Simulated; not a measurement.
**Geometry relaxation, with input and output: C$_{2}$H$_{7}$BSi (part 1 of 2)**

C$_{2}$H$_{7}$BSi, computed with RKS PBE/6-31G*.

It belongs to a series of runs on one base structure; here: end point B relaxed. Figures and captions count atoms from 1; the log counts them from 0 in places.

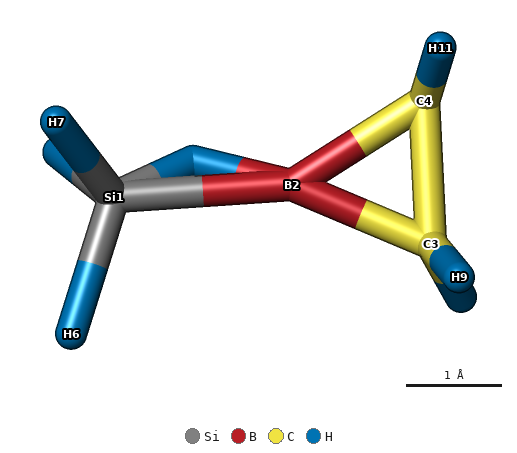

**Figure 1.** The starting structure (stick view, seen at a tilt; atoms are numbered from 1 in the order of the input). Bond lengths as drawn: B–C 1.59 to 1.65 Å, B–H 1.17 Å, B–Si 1.88 Å, C–C 1.51 Å, C–H 1.02 to 1.18 Å and H–Si 1.03 to 1.52 Å.

The input
```yaml
crystal:
  periodic: [false, false, false]
  atoms:
    - { symbol: Si, position_ang: [-0.8793, 1.485, -0.8137] }
    - { symbol: B, position_ang: [-0.0263, 0.016, -0.0177] }
    - { symbol: C, position_ang: [0.2933, -0.9463, 1.2106] }
    - { symbol: C, position_ang: [1.0425, -1.2404, -0.0649] }
    - { symbol: H, position_ang: [-1.7737, 1.05, -1.9474] }
    - { symbol: H, position_ang: [-1.7623, 2.2126, 0.1838] }
    - { symbol: H, position_ang: [0.0975, 2.4796, -1.3386] }
    - { symbol: H, position_ang: [-0.4795, -1.5918, 1.5049] }
    - { symbol: H, position_ang: [0.976, -0.4456, 2.0278] }
    - { symbol: H, position_ang: [-0.64791, 0.48274, -0.89215] }
    - { symbol: H, position_ang: [2.0275, -0.9654, -0.1263] }
basis:
  gaussian: { orbitals: "6-31G*" }
hamiltonian:
  xc: pbe
relax:
  f_tol: 0.02
  max_steps: 50
```

Run on 1 thread of Arm Neoverse V1, 24 GiB of memory available, shared host.

Run as:
```bash
dft run input.yaml --threads 1 --pin off --max-ram 2048MiB --backend cpu --events-out ev --progress --plain --runs-dir out
```

The program's output
```
The last accepted step is kept in [file] (removed where the run ends without a failure and the disk answers)
Engine: dft, aarch64-unknown-linux-gnu
Functional definition: PBE
  parameter kappa = 0.804
  parameter beta = 0.06672455060314922
  exchange = pbe_x(kappa = kappa, mu = beta*pi^2/3)
  correlation = pbe_c(beta = beta)
989 factors; their error is unknown
mean field evaluation 1: about -10710.8209 eV, gradient 6.1e1 eV
mean field evaluation 2: about -10573.4744 eV, gradient 1.7e2 eV
mean field evaluation 4: about -10713.3790 eV, gradient 4.3e1 eV
mean field evaluation 8: about -10721.3817 eV, gradient 1.4e0 eV
mean field evaluation 16: about -10721.3031 eV, gradient 6.1e-3 eV
mean field -10721.30308468 eV, -394.0006212017 hartree, gradient 5.2e-5 eV, S^2 0.000000; 1 other end points of the search recorded, 0 dependent functions left out
the calculation of the forces begins
reference -10721.30311761 eV, -394.0006224118 hartree; 19, 19 occupied and 59, 59 virtual orbitals, 989 factors
relax step   1: F+E_penalty+E_count = -10721.30308468 eV  Δ(F+E_penalty+E_count) = +0.000e0 eV  max|allowed force component| = 2.620e1 eV/Å  Δτ_max = 0.0000 Å  (49 SCF iters, accepted)
these checks for a lower state are left out or cut short: starts, cluster_reference, orbital_swaps, neighbouring_geometries, increment
989 factors; their error is unknown
mean field evaluation 32: about -10725.7973 eV, gradient 1.8e-4 eV
mean field -10725.79733494 eV, -394.1657818525 hartree, gradient 2.4e-5 eV, S^2 0.000000; 0 other end points of the search recorded, 0 dependent functions left out
[... from here on the field's lines of each further geometry are left out, up to the last ...]
relax step   2: F+E_penalty+E_count = -10725.79733494 eV  Δ(F+E_penalty+E_count) = -4.494e0 eV  max|allowed force component| = 1.043e1 eV/Å  Δτ_max = 0.1642 Å  (37 SCF iters, accepted)
relax step   3: F+E_penalty+E_count = -10727.70716467 eV  Δ(F+E_penalty+E_count) = -1.910e0 eV  max|allowed force component| = 4.666e0 eV/Å  Δτ_max = 0.1949 Å  (37 SCF iters, accepted)
relax step   4: F+E_penalty+E_count = -10728.60762448 eV  Δ(F+E_penalty+E_count) = -9.005e-1 eV  max|allowed force component| = 2.260e0 eV/Å  Δτ_max = 0.1925 Å  (37 SCF iters, accepted)
relax step   5: F+E_penalty+E_count = -10728.97795724 eV  Δ(F+E_penalty+E_count) = -3.703e-1 eV  max|allowed force component| = 1.372e0 eV/Å  Δτ_max = 0.2000 Å  (31 SCF iters, accepted)
relax step   6: F+E_penalty+E_count = -10729.28420953 eV  Δ(F+E_penalty+E_count) = -3.063e-1 eV  max|allowed force component| = 8.876e-1 eV/Å  Δτ_max = 0.1948 Å  (30 SCF iters, accepted)
relax step   7: F+E_penalty+E_count = -10729.54962913 eV  Δ(F+E_penalty+E_count) = -2.654e-1 eV  max|allowed force component| = 1.209e0 eV/Å  Δτ_max = 0.2000 Å  (31 SCF iters, accepted)
relax step   8: F+E_penalty+E_count = -10729.85881895 eV  Δ(F+E_penalty+E_count) = -3.092e-1 eV  max|allowed force component| = 1.168e0 eV/Å  Δτ_max = 0.1948 Å  (30 SCF iters, accepted)
relax step   9: F+E_penalty+E_count = -10730.17788232 eV  Δ(F+E_penalty+E_count) = -3.191e-1 eV  max|allowed force component| = 1.180e0 eV/Å  Δτ_max = 0.1949 Å  (30 SCF iters, accepted)
relax step  10: F+E_penalty+E_count = -10730.45923160 eV  Δ(F+E_penalty+E_count) = -2.813e-1 eV  max|allowed force component| = 1.198e0 eV/Å  Δτ_max = 0.2000 Å  (37 SCF iters, accepted)
relax step  11: F+E_penalty+E_count = -10730.72678313 eV  Δ(F+E_penalty+E_count) = -2.676e-1 eV  max|allowed force component| = 1.862e0 eV/Å  Δτ_max = 0.1949 Å  (36 SCF iters, accepted)
relax step  12: F+E_penalty+E_count = -10730.95139068 eV  Δ(F+E_penalty+E_count) = -2.246e-1 eV  max|allowed force component| = 1.431e0 eV/Å  Δτ_max = 0.1939 Å  (28 SCF iters, accepted)
relax step  13: F+E_penalty+E_count = -10731.11844469 eV  Δ(F+E_penalty+E_count) = -1.671e-1 eV  max|allowed force component| = 1.094e0 eV/Å  Δτ_max = 0.1952 Å  (36 SCF iters, accepted)
relax step  14: F+E_penalty+E_count = -10731.22789222 eV  Δ(F+E_penalty+E_count) = -1.094e-1 eV  max|allowed force component| = 1.735e0 eV/Å  Δτ_max = 0.1946 Å  (28 SCF iters, accepted)
relax step  15: F+E_penalty+E_count = -10731.26545769 eV  Δ(F+E_penalty+E_count) = -3.757e-2 eV  max|allowed force component| = 1.014e0 eV/Å  Δτ_max = 0.2000 Å  (28 SCF iters, accepted)
relax step  16: F+E_penalty+E_count = -10731.36505662 eV  Δ(F+E_penalty+E_count) = -9.960e-2 eV  max|allowed force component| = 4.116e-1 eV/Å  Δτ_max = 0.1094 Å  (29 SCF iters, accepted)
relax step  17: F+E_penalty+E_count = -10731.39219902 eV  Δ(F+E_penalty+E_count) = -2.714e-2 eV  max|allowed force component| = 2.967e-1 eV/Å  Δτ_max = 0.2000 Å  (28 SCF iters, accepted)
relax step  18: F+E_penalty+E_count = -10731.31010658 eV  Δ(F+E_penalty+E_count) = +8.209e-2 eV  max|allowed force component| = 7.357e-1 eV/Å  Δτ_max = 0.2000 Å  (27 SCF iters, rejected (line search))
relax step  19: F+E_penalty+E_count = -10731.40848178 eV  Δ(F+E_penalty+E_count) = -1.628e-2 eV  max|allowed force component| = 1.028e-1 eV/Å  Δτ_max = 0.1000 Å  (29 SCF iters, accepted)
relax step  20: F+E_penalty+E_count = -10731.41310089 eV  Δ(F+E_penalty+E_count) = -4.619e-3 eV  max|allowed force component| = 6.729e-2 eV/Å  Δτ_max = 0.0911 Å  (29 SCF iters, accepted)
relax step  21: F+E_penalty+E_count = -10731.41457914 eV  Δ(F+E_penalty+E_count) = -1.478e-3 eV  max|allowed force component| = 1.394e-1 eV/Å  Δτ_max = 0.1100 Å  (29 SCF iters, accepted)
relax step  22: F+E_penalty+E_count = -10731.41576617 eV  Δ(F+E_penalty+E_count) = -1.187e-3 eV  max|allowed force component| = 8.494e-2 eV/Å  Δτ_max = 0.0095 Å  (32 SCF iters, accepted)
relax step  23: F+E_penalty+E_count = -10731.41668401 eV  Δ(F+E_penalty+E_count) = -9.178e-4 eV  max|allowed force component| = 2.875e-2 eV/Å  Δτ_max = 0.0324 Å  (31 SCF iters, accepted)
relax step  24: F+E_penalty+E_count = -10731.41709626 eV  Δ(F+E_penalty+E_count) = -4.123e-4 eV  max|allowed force component| = 2.634e-2 eV/Å  Δτ_max = 0.0420 Å  (30 SCF iters, accepted)
relax step  25: F+E_penalty+E_count = -10731.41696601 eV  Δ(F+E_penalty+E_count) = +1.303e-4 eV  max|allowed force component| = 4.033e-2 eV/Å  Δτ_max = 0.0350 Å  (30 SCF iters, rejected (line search))
the calculation of the forces begins
reference -10731.41723457 eV, -394.3723093545 hartree; 19, 19 occupied and 59, 59 virtual orbitals, 989 factors
relax step  26: F+E_penalty+E_count = -10731.41720118 eV  Δ(F+E_penalty+E_count) = -1.049e-4 eV  max|allowed force component| = 7.792e-3 eV/Å  Δτ_max = 0.0171 Å  (31 SCF iters, accepted)
989 factors; their error is unknown
mean field evaluation 224: about -10731.4172 eV, gradient 1.8e-4 eV
```

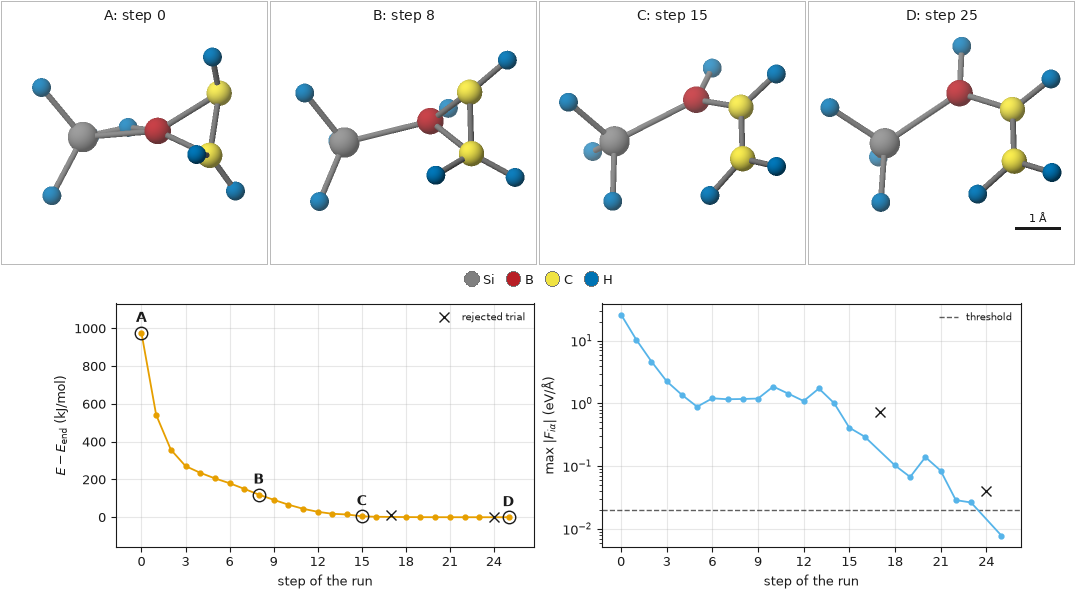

**Figure 2.** Frames of the relaxation (ball-and-stick view, seen at a tilt) above the curves, on which the letters mark them (the first geometry is step 0 here and step 1 in the log).

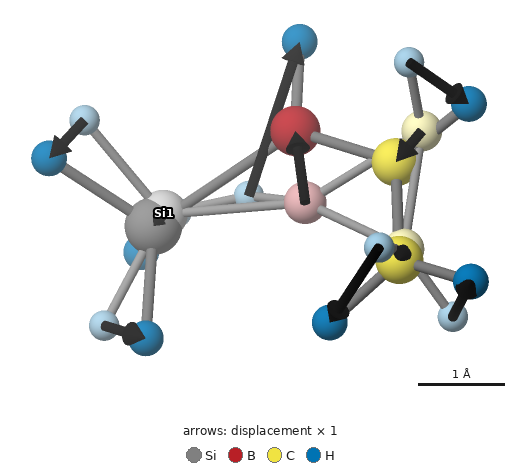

**Figure 3.** Start (faint) and end (solid) with the displacements as black arrows, at true length (ball-and-stick view, seen at a tilt). The two geometries are laid on each other by the best rigid fit. After 25 geometry steps the energy has fallen by 975.9 kJ/mol. The largest force component goes from 26 to 0.0078 eV/Å. The line search rejected the trial steps at points 17, 24 (counted from 0) and went back. The largest move after the best rigid fit is that of H10, 1.91 Å. Largest moves by element: H 1.91 Å, B 0.98 Å, C 0.48 Å, Si 0.19 Å. Among the contacts that change: Si1–H10 1.032 → 2.772 Å, B2–C3 1.593 → 2.555 Å, Si1–B2 1.876 → 2.027 Å, C3–C4 1.508 → 1.358 Å. Bonds break: B2–C3 (1.59 → 2.55 Å), Si1–H10 (1.03 → 2.77 Å). Among the angles that change: Si1–B2–H10 29.4° → 115.5°, B2–C4–C3 60.4° → 123.2°, Si1–B2–C4 151.5° → 126.0°. (Atoms are counted from 1 in the order of the input.)

```
mean field -10731.41720118 eV, -394.3723081276 hartree, gradient 1.5e-5 eV, S^2 0.000000; 1 other end points of the search recorded, 0 dependent functions left out
the calculation of the forces begins
reference -10731.41723457 eV, -394.3723093545 hartree; 19, 19 occupied and 59, 59 virtual orbitals, 989 factors
Total energy: -10731.41723457 eV, -394.3723093545 hartree
Atom 0 at    -0.875854     1.653498    -0.726297 Å, force     0.001049     0.000993    -0.002105 eV/Å
Atom 1 at     0.142823    -0.082508    -0.965386 Å, force    -0.004513    -0.005256     0.007792 eV/Å
Atom 2 at     0.373116    -0.781093     1.481101 Å, force     0.000997    -0.002895    -0.003750 eV/Å
Atom 3 at     0.608929    -1.025566     0.166224 Å, force     0.002653     0.004478    -0.002709 eV/Å
Atom 4 at    -2.168527     1.599921    -1.499075 Å, force     0.005457    -0.000579     0.002861 eV/Å
Atom 5 at    -1.226898     2.051301     0.683556 Å, force     0.000006     0.000965    -0.000155 eV/Å
Atom 6 at    -0.082313     2.791825    -1.314672 Å, force    -0.003436    -0.003635     0.000757 eV/Å
Atom 7 at     0.708471    -1.455308     2.280338 Å, force    -0.001863     0.001449     0.002504 eV/Å
Atom 8 at    -0.171316     0.114459     1.804574 Å, force    -0.000185     0.000728     0.000332 eV/Å
Atom 9 at     0.397298    -0.383355    -2.109812 Å, force     0.003130    -0.000000    -0.002336 eV/Å
Atom 10 at     1.162062    -1.946734    -0.074201 Å, force    -0.003295     0.003753    -0.003191 eV/Å
Dipole moment:     0.138567    -0.274842     0.280130 e Å
```

Trajectory as extended XYZ (Å, eV, eV/Å), 19 of the 26 frames kept, from step=1 to step=26
```
11
Properties=species:S:1:pos:R:3:forces:R:3 step=1 energy=-10721.30308
Si   -0.8793    1.4850   -0.8137   -6.9128  26.2030   1.4568
B    -0.0263    0.0160   -0.0177    3.9833  -5.2887   0.4843
C     0.2933   -0.9463    1.2106    2.3959   1.9751   0.7811
C     1.0425   -1.2404   -0.0649   -5.6363   3.7345   0.4631
H    -1.7737    1.0500   -1.9474   -0.0551   0.2486  -0.1483
H    -1.7623    2.2126    0.1838    0.0579  -0.2738  -0.1174
H     0.0975    2.4796   -1.3386    0.1928   0.0735  -0.2607
H    -0.4795   -1.5918    1.5049   -0.9777  -1.3462   1.0020
H     0.9760   -0.4456    2.0278   -1.6970  -0.8671  -0.6772
H    -0.6479    0.4827   -0.8921    5.5268 -24.3731  -2.1571
H     2.0275   -0.9654   -0.1263    3.1221  -0.0858  -0.8265
11
Properties=species:S:1:pos:R:3:forces:R:3 step=2 energy=-10725.79733
Si   -0.8883    1.5429   -0.8128   -2.7606  10.4276   0.4634
B     0.0081   -0.0360   -0.0171    2.4105  -3.3161   1.3192
C     0.3206   -0.9438    1.2718    0.1112   0.7768   0.2984
C     0.9916   -1.1726   -0.0712   -0.8525   3.4651   0.7463
H    -1.7644    1.1750   -1.9912   -0.0275   0.1112   0.0364
H    -1.7994    2.2171    0.1813    0.1468  -0.2431   0.0141
H     0.0885    2.5303   -1.3822    0.1160  -0.0713   0.0566
H    -0.3979   -1.6916    1.6066   -0.0570  -0.3112   0.3034
H     0.8586   -0.4025    2.1103   -0.4981  -0.5434  -0.5656
H    -0.6119    0.3512   -0.9153    1.3528  -9.2705  -2.1304
H     2.0621   -1.0334   -0.2537    0.0585  -1.0252  -0.5418
11
Properties=species:S:1:pos:R:3:forces:R:3 step=4 energy=-10728.60762
Si   -0.9498    1.6489   -0.8698    0.3081   0.4905   0.5166
B     0.0172   -0.0733   -0.0451   -0.5498   0.7794  -0.4701
C     0.2965   -0.8613    1.3269   -0.2125  -0.9673  -0.4343
C     1.1375   -0.9217    0.0542    2.2602  -0.0210  -0.3902
H    -1.8722    1.4087   -2.0386    0.0247   0.0432   0.0711
H    -1.7788    2.1625    0.2616   -0.0357   0.0795  -0.0019
H     0.1217    2.5853   -1.3388   -0.0431   0.0256   0.0180
H    -0.2405   -1.7997    1.6472    0.3909   0.5172  -0.1317
H     0.6620   -0.2867    2.1911   -0.0109   0.1047  -0.0319
H    -0.6703    0.0467   -1.0941    0.0733  -1.4633  -0.1077
H     2.1446   -1.3730   -0.3682   -2.2053   0.4113   0.9621
```

Run time: the PBE/6-31G* relaxation behind this (11 atoms in its input) needed 82 s on one thread of Arm Neoverse V1. The machine was shared with other jobs. The program was a development build.
